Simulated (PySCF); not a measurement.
**C₃H₉AlF₂O: density, localisation and related maps**

```xyz
16

C    -0.5243    1.5939   -0.3953
O    -0.5389    0.1978   -0.1481
Al   -1.7792   -0.9164    0.7435
C     0.5644   -0.5241   -0.6270
C     1.8070   -0.3505    0.2480
F     2.3998    0.8503    0.0259
F     2.7249   -1.2830   -0.0758
H    -1.4680    1.9708   -0.0042
H     0.3059    2.0825    0.1167
H    -0.4627    1.7899   -1.4684
H    -2.1269   -1.8660   -0.4666
H    -0.7919   -1.5145    1.8249
H    -2.7664    0.2369    1.1391
H     0.2719   -1.5801   -0.5834
H     0.8007   -0.2483   -1.6618
H     1.5760   -0.4304    1.3209
```

Geometry: GFN2-xTB.

The calculation used PBE0/pcSseg-1, SCF density, gas phase, non-relativistic in PySCF 2.14.0.

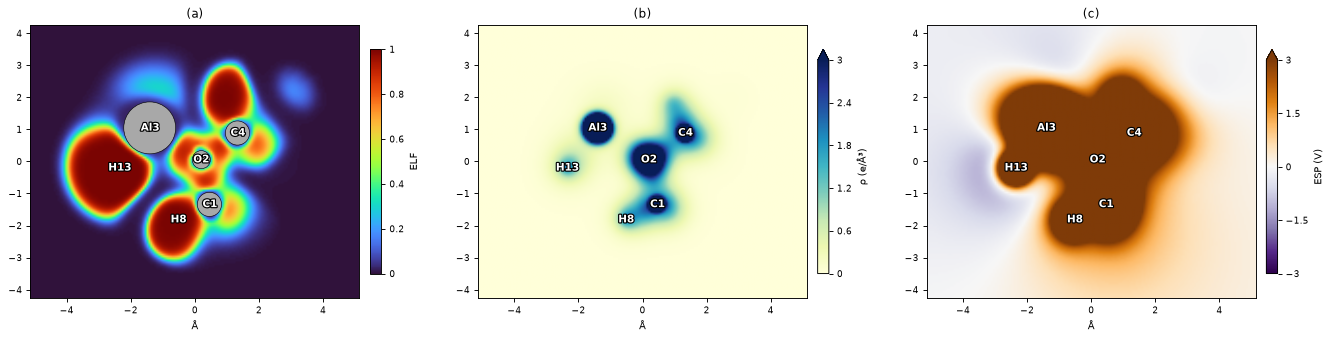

Figure 1. (a) ELF; (b) electron density; (c) electrostatic potential on the plane of atoms C1, O2 and C4. Grey discs cover the atomic cores in the ELF map.

Q: Interpret the plot.

A:
- The section cuts through C, O, Al and H sites.
- C–O (1.40 Å): ρ is about 2.1 e/Å³ halfway, with its minimum of 1.7 e/Å³ about 0.5 Å from C; the ELF peaks at about 0.90 between the atoms: a shared but strongly polarised pair.
- Al–O (1.89 Å): the density is about 0.5 e/Å³ at the midpoint; the ELF peaks at about 0.90 in the valence shell of O, 0.6 Å from its nucleus, and is about 0.45 at the midpoint.
- C–H (1.09 Å): ρ at the midpoint is about 2.1 e/Å³; the ELF climbs to about 1 towards the hydrogen, as it does in any bond to H (a covalent bond by its length).
- Al–H (1.57 Å): the density is about 0.55 e/Å³ at the midpoint; the ELF climbs to about 1 towards the hydrogen.
- In this plane, outside the dense part of the molecule, the potential is most negative (−1.1 V) near H13.

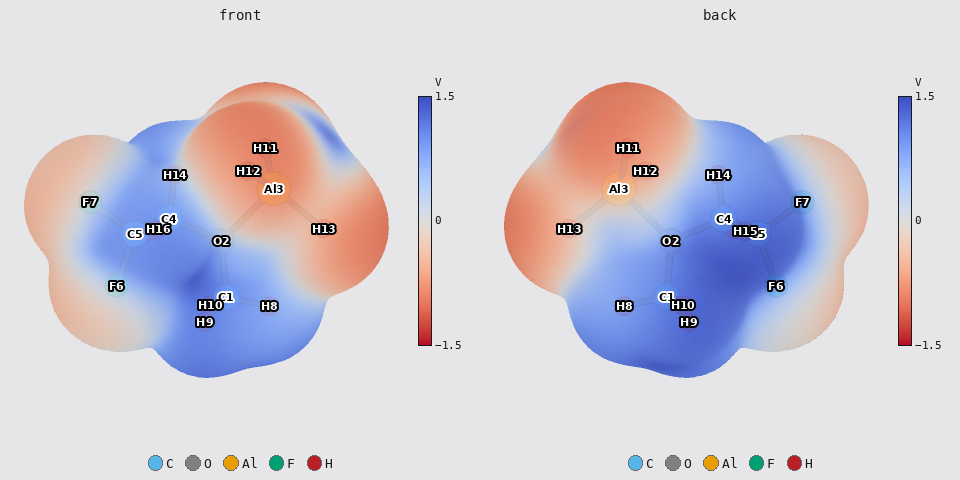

Figure 2. The molecular electrostatic potential painted on the density surface at 0.001 e/bohr³, seen from the front and from behind; the colour scale runs from red (negative) to blue (positive).

Q: Which sites attract a positive test charge, and which a negative one?

A: A positive charge is drawn to the negative regions and a negative charge to the positive ones. The most negative region (about −1.0 V, or −23 kcal/mol for a unit charge) lies over H11 and H13, the most positive (about +1.4 V, or +32 kcal/mol for a unit charge) over H10 and H15.

Run time: the PBE0/pcSseg-1 NMR shielding run behind this (16 atoms in its input) took 55 s of wall time on one thread of Arm Neoverse N1, with a peak memory of 0.77 GiB. The host was shared with other jobs, which can slow a run.
